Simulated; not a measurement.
Molecular dynamics, with input and output: CH2BClOS (part 1 of 6)

CH2BClOS, SMILES O=CB(S)Cl, computed with RKS B3LYP-D4/STO-3G.

It belongs to a series of runs on one base structure; here: dynamics from the start.

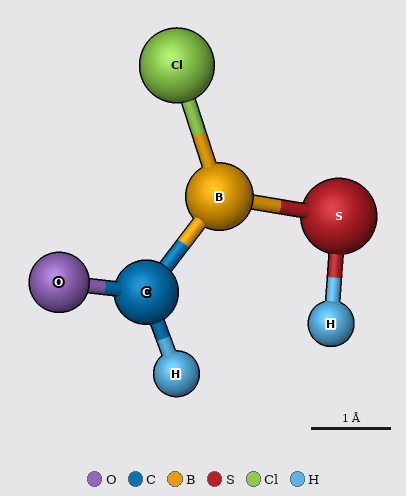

Figure 1. The input geometry (ball-and-stick view, seen at a tilt).

## Results in brief

| quantity | value |
| --- | --- |
| outcome | finished |
| mean temperature over the second half | 143 K |
| trajectory | 250 steps, 125 fs |
| ensemble | nve |
| temperature in the input | 300.0 K |
| time step | 0.5 fs |
| potential energy (last step) | −26846.0154 eV |
| mean-field energy (last step) | −26845.7126 eV |
| largest force (length of the vector) (last step) | 1.121 eV/Å |
| hardware | 1 thread of Intel Xeon (Granite Rapids), 96 GiB of memory available, shared host |
| wall time | 2.6 min |
| peak memory | 0.11 GiB |

So short a trajectory is not equilibrated.

## Input
```yaml
crystal:
  periodic: [false, false, false]
  atoms:
    - { symbol: O, position_ang: [-1.357391, 1.44639, 0.832643] }
    - { symbol: C, position_ang: [-0.496459, 0.529475, 0.696625] }
    - { symbol: B, position_ang: [0.030641, -0.020298, -0.705981] }
    - { symbol: S, position_ang: [1.215804, -1.312506, -0.816718] }
    - { symbol: Cl, position_ang: [-0.621701, 0.716213, -2.205285] }
    - { symbol: H, position_ang: [-0.050566, 0.043165, 1.618427] }
    - { symbol: H, position_ang: [1.340873, -1.470539, 0.534589] }
basis:
  gaussian: { orbitals: STO-3G }
hamiltonian:
  xc: b3lyp
  dispersion: d4
md:
  timestep: 0.5
  n_steps: 250
  ensemble: nve
  temperature: 300.0
  initial_velocities: maxwell_boltzmann
  seed: 303451
scf:
  lower_state_search: "off"
```

Run as:
```bash
dft run input.yaml --threads 1 --pin off --max-ram 2048MiB --backend cpu --events-out ev --progress --plain --runs-dir out
```

## The program's output
```
Engine: dft, x86_64-unknown-linux-gnu
Functional definition: B3LYP
  parameter a0 = 0.2
  parameter ax = 0.72
  parameter ac = 0.81
  exchange = (1 - a0 - ax)*slater_x + ax*b88_x + a0*exact_x
  correlation = (1 - ac)*vwn_rpa_c + ac*lyp_c
these checks for a lower state are left out or cut short: stability, starts, cluster_reference, orbital_swaps, neighbouring_geometries, increment
479 factors; integrals over basis functions are off by at most 2.1e-5 eV
mean field evaluation 1: about -26842.9899 eV, gradient 2.9e1 eV
mean field evaluation 2: about -26832.4853 eV, gradient 7.0e1 eV
mean field evaluation 4: about -26845.8016 eV, gradient 2.4e0 eV
mean field evaluation 8: about -26845.7819 eV, gradient 3.8e-2 eV
mean field evaluation 16: about -26845.7819 eV, gradient 2.8e-6 eV
mean field -26845.78191806 eV, -986.5642887640 hartree, gradient 2.8e-6 eV, S^2 0.000000; 0 other end points of the search recorded, 0 dependent functions left out
the calculation of the forces begins
reference -26845.78207427 eV, -986.5642945049 hartree; 27, 27 occupied and 8, 8 virtual orbitals, 479 factors
md step     0: t =     0.00 fs  T =   300.0 K  F+E_penalty+E_count = -26846.08549019 eV  E_kin = 0.193890 eV  conserved = -26845.89160019 eV  (14 SCF iters)
these checks for a lower state are left out or cut short: stability, starts, cluster_reference, orbital_swaps, neighbouring_geometries, increment
479 factors; integrals over basis functions are off by at most 2.0e-5 eV
mean field -26845.78058860 eV, -986.5642399073 hartree, gradient 1.2e-6 eV, S^2 0.000000; 0 other end points of the search recorded, 0 dependent functions left out
the calculation of the forces begins
reference -26845.78074468 eV, -986.5642456433 hartree; 27, 27 occupied and 8, 8 virtual orbitals, 479 factors
md step     1: t =     0.50 fs  T =   298.3 K  F+E_penalty+E_count = -26846.08440358 eV  E_kin = 0.192808 eV  conserved = -26845.89159580 eV  (22 SCF iters, 3 dispersion substeps)
[... from here on the SCF iterations and repeated set-up lines of each step are left out, up to the last step ...]
md step     2: t =     1.00 fs  T =   293.6 K  F+E_penalty+E_count = -26846.08131481 eV  E_kin = 0.189734 eV  conserved = -26845.89158110 eV  (22 SCF iters, 3 dispersion substeps)
md step     3: t =     1.50 fs  T =   286.1 K  F+E_penalty+E_count = -26846.07646499 eV  E_kin = 0.184907 eV  conserved = -26845.89155765 eV  (22 SCF iters, 3 dispersion substeps)
md step     4: t =     2.00 fs  T =   276.5 K  F+E_penalty+E_count = -26846.07023165 eV  E_kin = 0.178703 eV  conserved = -26845.89152901 eV  (21 SCF iters, 3 dispersion substeps)
md step     5: t =     2.50 fs  T =   265.5 K  F+E_penalty+E_count = -26846.06307918 eV  E_kin = 0.171581 eV  conserved = -26845.89149786 eV  (21 SCF iters, 3 dispersion substeps)
md step     6: t =     3.00 fs  T =   253.8 K  F+E_penalty+E_count = -26846.05550402 eV  E_kin = 0.164036 eV  conserved = -26845.89146835 eV  (21 SCF iters, 3 dispersion substeps)
md step     7: t =     3.50 fs  T =   242.2 K  F+E_penalty+E_count = -26846.04797424 eV  E_kin = 0.156530 eV  conserved = -26845.89144394 eV  (21 SCF iters, 3 dispersion substeps)
md step     8: t =     4.00 fs  T =   231.2 K  F+E_penalty+E_count = -26846.04087881 eV  E_kin = 0.149452 eV  conserved = -26845.89142709 eV  (15 SCF iters, 3 dispersion substeps)
md step     9: t =     4.50 fs  T =   221.4 K  F+E_penalty+E_count = -26846.03449099 eV  E_kin = 0.143073 eV  conserved = -26845.89141812 eV  (14 SCF iters, 3 dispersion substeps)
md step    10: t =     5.00 fs  T =   212.8 K  F+E_penalty+E_count = -26846.02895417 eV  E_kin = 0.137537 eV  conserved = -26845.89141721 eV  (14 SCF iters, 3 dispersion substeps)
md step    11: t =     5.50 fs  T =   205.6 K  F+E_penalty+E_count = -26846.02428372 eV  E_kin = 0.132861 eV  conserved = -26845.89142296 eV  (13 SCF iters, 3 dispersion substeps)
md step    12: t =     6.00 fs  T =   199.5 K  F+E_penalty+E_count = -26846.02038786 eV  E_kin = 0.128954 eV  conserved = -26845.89143378 eV  (13 SCF iters, 3 dispersion substeps)
md step    13: t =     6.50 fs  T =   194.4 K  F+E_penalty+E_count = -26846.01709665 eV  E_kin = 0.125649 eV  conserved = -26845.89144737 eV  (13 SCF iters, 3 dispersion substeps)
md step    14: t =     7.00 fs  T =   189.9 K  F+E_penalty+E_count = -26846.01419586 eV  E_kin = 0.122734 eV  conserved = -26845.89146171 eV  (14 SCF iters, 3 dispersion substeps)
md step    15: t =     7.50 fs  T =   185.6 K  F+E_penalty+E_count = -26846.01145804 eV  E_kin = 0.119983 eV  conserved = -26845.89147549 eV  (14 SCF iters, 3 dispersion substeps)
md step    16: t =     8.00 fs  T =   181.3 K  F+E_penalty+E_count = -26846.00866666 eV  E_kin = 0.117180 eV  conserved = -26845.89148687 eV  (14 SCF iters, 3 dispersion substeps)
md step    17: t =     8.50 fs  T =   176.6 K  F+E_penalty+E_count = -26846.00563789 eV  E_kin = 0.114143 eV  conserved = -26845.89149518 eV  (14 SCF iters, 3 dispersion substeps)
md step    18: t =     9.00 fs  T =   171.3 K  F+E_penalty+E_count = -26846.00223544 eV  E_kin = 0.110736 eV  conserved = -26845.89149957 eV  (13 SCF iters, 3 dispersion substeps)
md step    19: t =     9.50 fs  T =   165.4 K  F+E_penalty+E_count = -26845.99838493 eV  E_kin = 0.106886 eV  conserved = -26845.89149933 eV  (14 SCF iters, 3 dispersion substeps)
md step    20: t =    10.00 fs  T =   158.7 K  F+E_penalty+E_count = -26845.99408567 eV  E_kin = 0.102592 eV  conserved = -26845.89149390 eV  (14 SCF iters, 3 dispersion substeps)
md step    21: t =    10.50 fs  T =   151.5 K  F+E_penalty+E_count = -26845.98941882 eV  E_kin = 0.097935 eV  conserved = -26845.89148334 eV  (14 SCF iters, 3 dispersion substeps)
md step    22: t =    11.00 fs  T =   144.0 K  F+E_penalty+E_count = -26845.98454761 eV  E_kin = 0.093079 eV  conserved = -26845.89146836 eV  (14 SCF iters, 3 dispersion substeps)
md step    23: t =    11.50 fs  T =   136.6 K  F+E_penalty+E_count = -26845.97970696 eV  E_kin = 0.088257 eV  conserved = -26845.89145035 eV  (14 SCF iters, 3 dispersion substeps)
md step    24: t =    12.00 fs  T =   129.6 K  F+E_penalty+E_count = -26845.97518114 eV  E_kin = 0.083750 eV  conserved = -26845.89143141 eV  (14 SCF iters, 3 dispersion substeps)
md step    25: t =    12.50 fs  T =   123.6 K  F+E_penalty+E_count = -26845.97127084 eV  E_kin = 0.079857 eV  conserved = -26845.89141395 eV  (14 SCF iters, 3 dispersion substeps)
md step    26: t =    13.00 fs  T =   118.9 K  F+E_penalty+E_count = -26845.96825414 eV  E_kin = 0.076854 eV  conserved = -26845.89140036 eV  (14 SCF iters, 3 dispersion substeps)
md step    27: t =    13.50 fs  T =   116.0 K  F+E_penalty+E_count = -26845.96634780 eV  E_kin = 0.074955 eV  conserved = -26845.89139265 eV  (14 SCF iters, 3 dispersion substeps)
md step    28: t =    14.00 fs  T =   114.9 K  F+E_penalty+E_count = -26845.96567538 eV  E_kin = 0.074283 eV  conserved = -26845.89139219 eV  (14 SCF iters, 3 dispersion substeps)
md step    29: t =    14.50 fs  T =   115.8 K  F+E_penalty+E_count = -26845.96624699 eV  E_kin = 0.074848 eV  conserved = -26845.89139890 eV  (14 SCF iters, 3 dispersion substeps)
md step    30: t =    15.00 fs  T =   118.4 K  F+E_penalty+E_count = -26845.96795616 eV  E_kin = 0.076544 eV  conserved = -26845.89141222 eV  (14 SCF iters, 3 dispersion substeps)
md step    31: t =    15.50 fs  T =   122.5 K  F+E_penalty+E_count = -26845.97059072 eV  E_kin = 0.079160 eV  conserved = -26845.89143056 eV  (15 SCF iters, 3 dispersion substeps)
md step    32: t =    16.00 fs  T =   127.5 K  F+E_penalty+E_count = -26845.97385774 eV  E_kin = 0.082406 eV  conserved = -26845.89145160 eV  (15 SCF iters, 3 dispersion substeps)
md step    33: t =    16.50 fs  T =   133.0 K  F+E_penalty+E_count = -26845.97741778 eV  E_kin = 0.085944 eV  conserved = -26845.89147362 eV  (15 SCF iters, 3 dispersion substeps)
md step    34: t =    17.00 fs  T =   138.4 K  F+E_penalty+E_count = -26845.98091959 eV  E_kin = 0.089425 eV  conserved = -26845.89149422 eV  (15 SCF iters, 3 dispersion substeps)
md step    35: t =    17.50 fs  T =   143.2 K  F+E_penalty+E_count = -26845.98403492 eV  E_kin = 0.092523 eV  conserved = -26845.89151173 eV  (15 SCF iters, 3 dispersion substeps)
md step    36: t =    18.00 fs  T =   146.9 K  F+E_penalty+E_count = -26845.98648566 eV  E_kin = 0.094961 eV  conserved = -26845.89152505 eV  (15 SCF iters, 3 dispersion substeps)
md step    37: t =    18.50 fs  T =   149.4 K  F+E_penalty+E_count = -26845.98806286 eV  E_kin = 0.096530 eV  conserved = -26845.89153330 eV  (23 SCF iters, 3 dispersion substeps)
md step    38: t =    19.00 fs  T =   150.2 K  F+E_penalty+E_count = -26845.98863877 eV  E_kin = 0.097103 eV  conserved = -26845.89153620 eV  (23 SCF iters, 3 dispersion substeps)
md step    39: t =    19.50 fs  T =   149.5 K  F+E_penalty+E_count = -26845.98817219 eV  E_kin = 0.096639 eV  conserved = -26845.89153369 eV  (23 SCF iters, 3 dispersion substeps)
md step    40: t =    20.00 fs  T =   147.3 K  F+E_penalty+E_count = -26845.98670948 eV  E_kin = 0.095184 eV  conserved = -26845.89152582 eV  (14 SCF iters, 3 dispersion substeps)
md step    41: t =    20.50 fs  T =   143.7 K  F+E_penalty+E_count = -26845.98438209 eV  E_kin = 0.092869 eV  conserved = -26845.89151304 eV  (14 SCF iters, 3 dispersion substeps)
md step    42: t =    21.00 fs  T =   139.1 K  F+E_penalty+E_count = -26845.98139929 eV  E_kin = 0.089903 eV  conserved = -26845.89149633 eV  (15 SCF iters, 3 dispersion substeps)
md step    43: t =    21.50 fs  T =   133.9 K  F+E_penalty+E_count = -26845.97803349 eV  E_kin = 0.086557 eV  conserved = -26845.89147665 eV  (15 SCF iters, 3 dispersion substeps)
md step    44: t =    22.00 fs  T =   128.6 K  F+E_penalty+E_count = -26845.97459953 eV  E_kin = 0.083143 eV  conserved = -26845.89145624 eV  (15 SCF iters, 3 dispersion substeps)
md step    45: t =    22.50 fs  T =   123.8 K  F+E_penalty+E_count = -26845.97142295 eV  E_kin = 0.079986 eV  conserved = -26845.89143737 eV  (14 SCF iters, 3 dispersion substeps)
md step    46: t =    23.00 fs  T =   119.7 K  F+E_penalty+E_count = -26845.96880360 eV  E_kin = 0.077381 eV  conserved = -26845.89142246 eV  (14 SCF iters, 3 dispersion substeps)
md step    47: t =    23.50 fs  T =   116.9 K  F+E_penalty+E_count = -26845.96697726 eV  E_kin = 0.075564 eV  conserved = -26845.89141369 eV  (14 SCF iters, 3 dispersion substeps)
md step    48: t =    24.00 fs  T =   115.5 K  F+E_penalty+E_count = -26845.96608219 eV  E_kin = 0.074670 eV  conserved = -26845.89141262 eV  (14 SCF iters, 3 dispersion substeps)
md step    49: t =    24.50 fs  T =   115.6 K  F+E_penalty+E_count = -26845.96613646 eV  E_kin = 0.074717 eV  conserved = -26845.89141931 eV  (15 SCF iters, 3 dispersion substeps)
md step    50: t =    25.00 fs  T =   117.0 K  F+E_penalty+E_count = -26845.96703293 eV  E_kin = 0.075600 eV  conserved = -26845.89143294 eV  (15 SCF iters, 3 dispersion substeps)
md step    51: t =    25.50 fs  T =   119.3 K  F+E_penalty+E_count = -26845.96855193 eV  E_kin = 0.077100 eV  conserved = -26845.89145199 eV  (15 SCF iters, 3 dispersion substeps)
md step    52: t =    26.00 fs  T =   122.1 K  F+E_penalty+E_count = -26845.97039016 eV  E_kin = 0.078917 eV  conserved = -26845.89147344 eV  (15 SCF iters, 3 dispersion substeps)
md step    53: t =    26.50 fs  T =   124.9 K  F+E_penalty+E_count = -26845.97220385 eV  E_kin = 0.080710 eV  conserved = -26845.89149388 eV  (15 SCF iters, 3 dispersion substeps)
md step    54: t =    27.00 fs  T =   127.1 K  F+E_penalty+E_count = -26845.97365838 eV  E_kin = 0.082147 eV  conserved = -26845.89151127 eV  (14 SCF iters, 3 dispersion substeps)
md step    55: t =    27.50 fs  T =   128.3 K  F+E_penalty+E_count = -26845.97447214 eV  E_kin = 0.082949 eV  conserved = -26845.89152289 eV  (14 SCF iters, 3 dispersion substeps)
md step    56: t =    28.00 fs  T =   128.3 K  F+E_penalty+E_count = -26845.97445530 eV  E_kin = 0.082928 eV  conserved = -26845.89152741 eV  (14 SCF iters, 3 dispersion substeps)
md step    57: t =    28.50 fs  T =   126.9 K  F+E_penalty+E_count = -26845.97353104 eV  E_kin = 0.082007 eV  conserved = -26845.89152437 eV  (15 SCF iters, 3 dispersion substeps)
md step    58: t =    29.00 fs  T =   124.1 K  F+E_penalty+E_count = -26845.97174006 eV  E_kin = 0.080225 eV  conserved = -26845.89151484 eV  (15 SCF iters, 3 dispersion substeps)
md step    59: t =    29.50 fs  T =   120.3 K  F+E_penalty+E_count = -26845.96922611 eV  E_kin = 0.077725 eV  conserved = -26845.89150063 eV  (15 SCF iters, 3 dispersion substeps)
md step    60: t =    30.00 fs  T =   115.6 K  F+E_penalty+E_count = -26845.96620784 eV  E_kin = 0.074724 eV  conserved = -26845.89148408 eV  (15 SCF iters, 3 dispersion substeps)
md step    61: t =    30.50 fs  T =   110.6 K  F+E_penalty+E_count = -26845.96294218 eV  E_kin = 0.071475 eV  conserved = -26845.89146760 eV  (15 SCF iters, 3 dispersion substeps)
md step    62: t =    31.00 fs  T =   105.6 K  F+E_penalty+E_count = -26845.95968601 eV  E_kin = 0.068233 eV  conserved = -26845.89145283 eV  (15 SCF iters, 3 dispersion substeps)
md step    63: t =    31.50 fs  T =   100.9 K  F+E_penalty+E_count = -26845.95666517 eV  E_kin = 0.065223 eV  conserved = -26845.89144201 eV  (15 SCF iters, 3 dispersion substeps)
md step    64: t =    32.00 fs  T =    96.9 K  F+E_penalty+E_count = -26845.95404947 eV  E_kin = 0.062614 eV  conserved = -26845.89143536 eV  (14 SCF iters, 3 dispersion substeps)
md step    65: t =    32.50 fs  T =    93.6 K  F+E_penalty+E_count = -26845.95194368 eV  E_kin = 0.060511 eV  conserved = -26845.89143293 eV  (14 SCF iters, 3 dispersion substeps)
md step    66: t =    33.00 fs  T =    91.2 K  F+E_penalty+E_count = -26845.95038691 eV  E_kin = 0.058953 eV  conserved = -26845.89143423 eV  (14 SCF iters, 3 dispersion substeps)
md step    67: t =    33.50 fs  T =    89.6 K  F+E_penalty+E_count = -26845.94935987 eV  E_kin = 0.057921 eV  conserved = -26845.89143846 eV  (15 SCF iters, 3 dispersion substeps)
md step    68: t =    34.00 fs  T =    88.7 K  F+E_penalty+E_count = -26845.94879598 eV  E_kin = 0.057351 eV  conserved = -26845.89144511 eV  (15 SCF iters, 3 dispersion substeps)
md step    69: t =    34.50 fs  T =    88.4 K  F+E_penalty+E_count = -26845.94859143 eV  E_kin = 0.057138 eV  conserved = -26845.89145336 eV  (15 SCF iters, 3 dispersion substeps)
md step    70: t =    35.00 fs  T =    88.4 K  F+E_penalty+E_count = -26845.94861499 eV  E_kin = 0.057152 eV  conserved = -26845.89146293 eV  (14 SCF iters, 3 dispersion substeps)
md step    71: t =    35.50 fs  T =    88.6 K  F+E_penalty+E_count = -26845.94871491 eV  E_kin = 0.057242 eV  conserved = -26845.89147338 eV  (14 SCF iters, 3 dispersion substeps)
md step    72: t =    36.00 fs  T =    88.6 K  F+E_penalty+E_count = -26845.94872666 eV  E_kin = 0.057243 eV  conserved = -26845.89148397 eV  (14 SCF iters, 3 dispersion substeps)
md step    73: t =    36.50 fs  T =    88.2 K  F+E_penalty+E_count = -26845.94848332 eV  E_kin = 0.056989 eV  conserved = -26845.89149386 eV  (14 SCF iters, 3 dispersion substeps)
md step    74: t =    37.00 fs  T =    87.2 K  F+E_penalty+E_count = -26845.94782975 eV  E_kin = 0.056328 eV  conserved = -26845.89150187 eV  (14 SCF iters, 3 dispersion substeps)
md step    75: t =    37.50 fs  T =    85.3 K  F+E_penalty+E_count = -26845.94664148 eV  E_kin = 0.055135 eV  conserved = -26845.89150657 eV  (14 SCF iters, 3 dispersion substeps)
md step    76: t =    38.00 fs  T =    82.5 K  F+E_penalty+E_count = -26845.94484682 eV  E_kin = 0.053340 eV  conserved = -26845.89150674 eV  (15 SCF iters, 3 dispersion substeps)
md step    77: t =    38.50 fs  T =    78.8 K  F+E_penalty+E_count = -26845.94244770 eV  E_kin = 0.050947 eV  conserved = -26845.89150120 eV  (14 SCF iters, 3 dispersion substeps)
md step    78: t =    39.00 fs  T =    74.3 K  F+E_penalty+E_count = -26845.93953616 eV  E_kin = 0.048047 eV  conserved = -26845.89148963 eV  (14 SCF iters, 3 dispersion substeps)
md step    79: t =    39.50 fs  T =    69.4 K  F+E_penalty+E_count = -26845.93630000 eV  E_kin = 0.044828 eV  conserved = -26845.89147245 eV  (14 SCF iters, 3 dispersion substeps)
md step    80: t =    40.00 fs  T =    64.3 K  F+E_penalty+E_count = -26845.93301502 eV  E_kin = 0.041564 eV  conserved = -26845.89145115 eV  (14 SCF iters, 3 dispersion substeps)
md step    81: t =    40.50 fs  T =    59.7 K  F+E_penalty+E_count = -26845.93002151 eV  E_kin = 0.038593 eV  conserved = -26845.89142808 eV  (14 SCF iters, 3 dispersion substeps)
md step    82: t =    41.00 fs  T =    56.1 K  F+E_penalty+E_count = -26845.92768684 eV  E_kin = 0.036281 eV  conserved = -26845.89140619 eV  (13 SCF iters, 3 dispersion substeps)
md step    83: t =    41.50 fs  T =    54.1 K  F+E_penalty+E_count = -26845.92635895 eV  E_kin = 0.034970 eV  conserved = -26845.89138855 eV  (14 SCF iters, 3 dispersion substeps)
md step    84: t =    42.00 fs  T =    54.1 K  F+E_penalty+E_count = -26845.92631772 eV  E_kin = 0.034940 eV  conserved = -26845.89137783 eV  (14 SCF iters, 3 dispersion substeps)
md step    85: t =    42.50 fs  T =    56.3 K  F+E_penalty+E_count = -26845.92773318 eV  E_kin = 0.036357 eV  conserved = -26845.89137577 eV  (14 SCF iters, 3 dispersion substeps)
md step    86: t =    43.00 fs  T =    60.7 K  F+E_penalty+E_count = -26845.93063821 eV  E_kin = 0.039255 eV  conserved = -26845.89138273 eV  (14 SCF iters, 3 dispersion substeps)
md step    87: t =    43.50 fs  T =    67.3 K  F+E_penalty+E_count = -26845.93492212 eV  E_kin = 0.043524 eV  conserved = -26845.89139804 eV  (14 SCF iters, 3 dispersion substeps)
md step    88: t =    44.00 fs  T =    75.7 K  F+E_penalty+E_count = -26845.94034476 eV  E_kin = 0.048926 eV  conserved = -26845.89141916 eV  (14 SCF iters, 3 dispersion substeps)
md step    89: t =    44.50 fs  T =    85.3 K  F+E_penalty+E_count = -26845.94657192 eV  E_kin = 0.055129 eV  conserved = -26845.89144322 eV  (14 SCF iters, 3 dispersion substeps)
md step    90: t =    45.00 fs  T =    95.6 K  F+E_penalty+E_count = -26845.95322189 eV  E_kin = 0.061755 eV  conserved = -26845.89146724 eV  (14 SCF iters, 3 dispersion substeps)
md step    91: t =    45.50 fs  T =   105.9 K  F+E_penalty+E_count = -26845.95991522 eV  E_kin = 0.068427 eV  conserved = -26845.89148782 eV  (13 SCF iters, 3 dispersion substeps)
md step    92: t =    46.00 fs  T =   115.8 K  F+E_penalty+E_count = -26845.96632188 eV  E_kin = 0.074819 eV  conserved = -26845.89150316 eV  (14 SCF iters, 3 dispersion substeps)
md step    93: t =    46.50 fs  T =   124.8 K  F+E_penalty+E_count = -26845.97219341 eV  E_kin = 0.080681 eV  conserved = -26845.89151219 eV  (14 SCF iters, 3 dispersion substeps)
md step    94: t =    47.00 fs  T =   132.9 K  F+E_penalty+E_count = -26845.97738077 eV  E_kin = 0.085866 eV  conserved = -26845.89151481 eV  (14 SCF iters, 3 dispersion substeps)
md step    95: t =    47.50 fs  T =   139.8 K  F+E_penalty+E_count = -26845.98183590 eV  E_kin = 0.090324 eV  conserved = -26845.89151173 eV  (14 SCF iters, 3 dispersion substeps)
md step    96: t =    48.00 fs  T =   145.6 K  F+E_penalty+E_count = -26845.98560043 eV  E_kin = 0.094096 eV  conserved = -26845.89150435 eV  (14 SCF iters, 3 dispersion substeps)
md step    97: t =    48.50 fs  T =   150.5 K  F+E_penalty+E_count = -26845.98878560 eV  E_kin = 0.097291 eV  conserved = -26845.89149412 eV  (14 SCF iters, 3 dispersion substeps)
md step    98: t =    49.00 fs  T =   154.8 K  F+E_penalty+E_count = -26845.99154914 eV  E_kin = 0.100067 eV  conserved = -26845.89148245 eV  (14 SCF iters, 3 dispersion substeps)
md step    99: t =    49.50 fs  T =   158.8 K  F+E_penalty+E_count = -26845.99407265 eV  E_kin = 0.102602 eV  conserved = -26845.89147064 eV  (14 SCF iters, 3 dispersion substeps)
md step   100: t =    50.00 fs  T =   162.6 K  F+E_penalty+E_count = -26845.99654159 eV  E_kin = 0.105082 eV  conserved = -26845.89145969 eV  (14 SCF iters, 3 dispersion substeps)
md step   101: t =    50.50 fs  T =   166.6 K  F+E_penalty+E_count = -26845.99912885 eV  E_kin = 0.107678 eV  conserved = -26845.89145043 eV  (14 SCF iters, 3 dispersion substeps)
md step   102: t =    51.00 fs  T =   171.0 K  F+E_penalty+E_count = -26846.00198096 eV  E_kin = 0.110537 eV  conserved = -26845.89144366 eV  (14 SCF iters, 3 dispersion substeps)
```
